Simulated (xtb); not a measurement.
# Molecular dynamics of CH10Ge2NP (part 1 of 2)

System: CH10Ge2NP, SMILES C[NH][GeH2][GeH2][PH2].
Method: GFN2-xTB (xtb 6.7.1).

The geometry was optimised with GFN2-xTB.

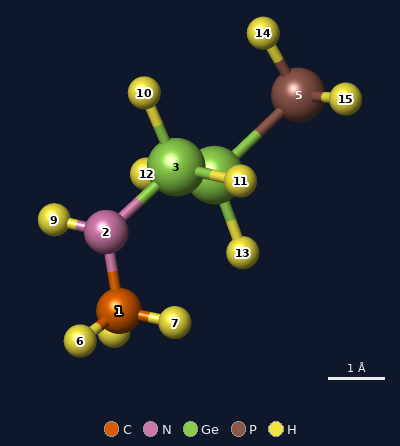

The starting structure (ball-and-stick view, seen at a tilt; atoms are numbered from 1 in the order of the input). Sticks mark near contacts.

**Key numbers**

```csv
quantity,value
outcome,finished
trajectory,"10 frames kept, 180 fs"
electrons treated,32
potential energy (first step),−16.536841 hartree
dispersion energy (first step),−0.010560 hartree
basis functions (first step),48
hardware,"1 thread of Intel Xeon @ 2.50GHz (Skylake/Cascade Lake), 189 GiB of memory available, shared host"
wall time,10 s
peak memory,0.072 GiB
```

Settings chosen away from the usual ones: method = gfn2-xtb; task = md; geo = {"prev": "A"}; x = {"md_temperature": 500, "md_time": 0.2, "time_step": 0.5, "md_dump": 20, "hydrogen_mass": 1, "shake": 0, "nvt": "false"}. So short a trajectory is not equilibrated.

**Input (start.xyz)**
```
15

C     -1.60208     1.62129     1.27420
N     -0.15093     1.63510     1.19545
Ge     0.74362     0.11926     0.72956
Ge     0.18528    -0.89758    -1.41991
P      1.26264    -2.76259    -2.22387
H     -1.94894     2.49566     1.82754
H     -1.90694     0.72612     1.81608
H     -2.09188     1.61417     0.29358
H      0.16135     2.46722     0.71011
H      2.19814     0.51886     0.84991
H      0.45685    -0.83175     1.87371
H      0.25948     0.16187    -2.51426
H     -1.30601    -1.20990    -1.45447
H      2.52262    -2.24481    -1.95886
H      1.21680    -3.41291    -0.99878
```

**File .CHRG**
```
0
```

**File .UHF**
```
0
```

**File xcontrol**
```
$md
   temp=500
   time=0.2
   step=0.5
   dump=20
   hmass=1
   shake=0
   nvt=false
$end
```

Run as:
```bash
xtb start.xyz --gfn 2 --input xcontrol --md -P 1 > start.out 2> xtb.err
```

**Log**
```
* xtb version 6.7.1
   ID    Z sym.   atoms
    1    6 C      1
    2    7 N      2
    3   32 Ge     3, 4
    4   15 P      5
    5    1 H      6-15

           -------------------------------------------------
          |                Calculation Setup                |
           -------------------------------------------------

          program call               : xtb start.xyz --gfn 2 --input xcontrol --md -P 1
          coordinate file            : start.xyz
          omp threads                :                     1

           -------------------------------------------------
          |                 G F N 2 - x T B                 |
           -------------------------------------------------

      * Hamiltonian:
        H0-scaling (s, p, d)           1.850000    2.230000    2.230000
        zeta-weighting                 0.500000
      * Dispersion:
        s8                             2.700000
        a1                             0.520000
        a2                             5.000000
        s9                             5.000000
      * Repulsion:
        kExp                           1.500000    1.000000
        rExp                           1.000000
      * Coulomb:
        alpha                          2.000000
        third order                    shell-resolved
        anisotropic                    true
        a3                             3.000000
        a5                             4.000000
        cn-shift                       1.200000
        cn-exp                         4.000000
        max-rad                        5.000000

          ...................................................
          :                      SETUP                      :
          :.................................................:
          :  # basis functions                  48          :
          :  # atomic orbitals                  45          :
          :  # shells                           23          :
          :  # electrons                        32          :
          :  max. iterations                   250          :
          :  Hamiltonian                  GFN2-xTB          :
          :  restarted?                      false          :
          :  GBSA solvation                  false          :
          :  PC potential                    false          :
          :  electronic temp.          300.0000000     K    :
          :  accuracy                    1.0000000          :
          :  -> integral cutoff          0.2500000E+02      :
          :  -> integral neglect         0.1000000E-07      :
          :  -> SCF convergence          0.1000000E-05 Eh   :
          :  -> wf. convergence          0.1000000E-03 e    :
          :  Broyden damping             0.4000000          :
          :  net charge                          0          :
          :  unpaired electrons                  0          :
          ...................................................

 iter      E             dE          RMSdq      gap      omega  full diag
   1    -16.5065787 -0.165066E+02  0.578E+00    2.89       0.0  T
   2    -16.5025152  0.406343E-02  0.621E+00    4.35       1.0  T
   3    -16.6618096 -0.159294E+00  0.310E+00    4.28       1.0  T
   4    -16.6622356 -0.426013E-03  0.219E+00    4.08       1.0  T
   5    -16.6651097 -0.287410E-02  0.115E+00    3.99       1.0  T
   6    -16.6702425 -0.513275E-02  0.249E-01    3.98       1.0  T
   7    -16.6702830 -0.405254E-04  0.119E-01    4.04       1.0  T
   8    -16.6703158 -0.327787E-04  0.385E-02    4.01       1.0  T
   9    -16.6703194 -0.362853E-05  0.976E-03    4.01       2.6  T
  10    -16.6703195 -0.139514E-06  0.450E-03    4.01       5.7  T
  11    -16.6703196 -0.328294E-07  0.141E-03    4.01      18.4  T
  12    -16.6703196 -0.603677E-09  0.836E-04    4.01      30.9  T
  13    -16.6703196 -0.140950E-08  0.293E-04    4.01      88.3  T

   *** convergence criteria satisfied after 13 iterations ***

         #    Occupation            Energy/Eh            Energy/eV
      -------------------------------------------------------------
         1        2.0000           -0.6601646             -17.9640
       ...           ...                  ...                  ...
        10        2.0000           -0.4428140             -12.0496
        11        2.0000           -0.4416034             -12.0166
        12        2.0000           -0.4406004             -11.9893
        13        2.0000           -0.4319452             -11.7538
        14        2.0000           -0.4154773             -11.3057
        15        2.0000           -0.3992664             -10.8646
        16        2.0000           -0.3661243              -9.9627 (HOMO)
        17                         -0.2185896              -5.9481 (LUMO)
        18                         -0.2021162              -5.4999
        19                         -0.1608674              -4.3774
        20                         -0.1473535              -4.0097
        21                         -0.1161503              -3.1606
       ...                                ...                  ...
        45                          1.6427288              44.7009
      -------------------------------------------------------------
                  HL-Gap            0.1475347 Eh            4.0146 eV
             Fermi-level           -0.2923570 Eh           -7.9554 eV

 SCC (total)                   0 d,  0 h,  0 min,  0.027 sec
 SCC setup                      ...        0 min,  0.000 sec (  0.789%)
 Dispersion                     ...        0 min,  0.000 sec (  0.612%)
 classical contributions        ...        0 min,  0.000 sec (  0.293%)
 integral evaluation            ...        0 min,  0.003 sec ( 12.885%)
 iterations                     ...        0 min,  0.014 sec ( 51.634%)
 molecular gradient             ...        0 min,  0.009 sec ( 32.620%)
 printout                       ...        0 min,  0.000 sec (  1.080%)

         :::::::::::::::::::::::::::::::::::::::::::::::::::::
         ::                     SUMMARY                     ::
         :::::::::::::::::::::::::::::::::::::::::::::::::::::
         :: total energy             -16.536841015940 Eh    ::
         :: gradient norm              0.000035062500 Eh/a0 ::
         :: HOMO-LUMO gap              4.014622916883 eV    ::
         ::.................................................::
         :: SCC energy               -16.670292910130 Eh    ::
         :: -> isotropic ES            0.003695271738 Eh    ::
         :: -> anisotropic ES          0.002793667049 Eh    ::
         :: -> anisotropic XC          0.008839682830 Eh    ::
         :: -> dispersion             -0.010559708307 Eh    ::
         :: repulsion energy           0.133451894190 Eh    ::
         :: add. restraining           0.000000000000 Eh    ::
         :: total charge              -0.000000000000 e     ::
         :::::::::::::::::::::::::::::::::::::::::::::::::::::

           -------------------------------------------------
          |                Property Printout                |
           -------------------------------------------------

    * Orbital Energies and Occupations

         #    Occupation            Energy/Eh            Energy/eV
      -------------------------------------------------------------
         1        2.0000           -0.6601646             -17.9640
       ...           ...                  ...                  ...
         4        2.0000           -0.6024285             -16.3929
         5        2.0000           -0.5699620             -15.5095
         6        2.0000           -0.5236116             -14.2482
         7        2.0000           -0.5027658             -13.6810
         8        2.0000           -0.4851948             -13.2028
         9        2.0000           -0.4700952             -12.7919
        10        2.0000           -0.4428140             -12.0496
        11        2.0000           -0.4416034             -12.0166
        12        2.0000           -0.4406004             -11.9893
        13        2.0000           -0.4319452             -11.7538
        14        2.0000           -0.4154773             -11.3057
        15        2.0000           -0.3992664             -10.8646
        16        2.0000           -0.3661243              -9.9627 (HOMO)
        17                         -0.2185896              -5.9481 (LUMO)
        18                         -0.2021162              -5.4999
        19                         -0.1608674              -4.3774
        20                         -0.1473535              -4.0097
        21                         -0.1161503              -3.1606
        22                         -0.0797701              -2.1707
        23                         -0.0698382              -1.9004
        24                         -0.0436992              -1.1891
        25                         -0.0256014              -0.6966
        26                         -0.0009350              -0.0254
        27                          0.0276474               0.7523
       ...                                ...                  ...
        45                          1.6427288              44.7009
      -------------------------------------------------------------
                  HL-Gap            0.1475347 Eh            4.0146 eV
             Fermi-level           -0.2923570 Eh           -7.9554 eV

     #   Z          covCN         q      C6AA      α(0)
     1   6 C        3.723    -0.019    21.031     6.549
     2   7 N        2.600    -0.292    27.530     7.792
     3  32 Ge       3.683     0.160   168.648    23.321
     4  32 Ge       3.743     0.112   169.516    23.372
     5  15 P        2.897    -0.124   165.965    23.148
     6   1 H        0.924     0.038     2.479     2.462
     7   1 H        0.925     0.042     2.417     2.431
     8   1 H        0.924     0.022     2.708     2.574
     9   1 H        0.861     0.151     1.394     1.849
    10   1 H        0.935    -0.039     3.820     3.056
    11   1 H        0.934    -0.036     3.770     3.036
    12   1 H        0.932    -0.060     4.331     3.254
    13   1 H        0.932    -0.058     4.289     3.238
    14   1 H        0.977     0.051     2.295     2.367
    15   1 H        0.977     0.052     2.294     2.367

 Mol. C6AA /au·bohr⁶  :       4291.501837
 Mol. C8AA /au·bohr⁸  :     204879.447237
 Mol. α(0) /au        :        110.816350
```
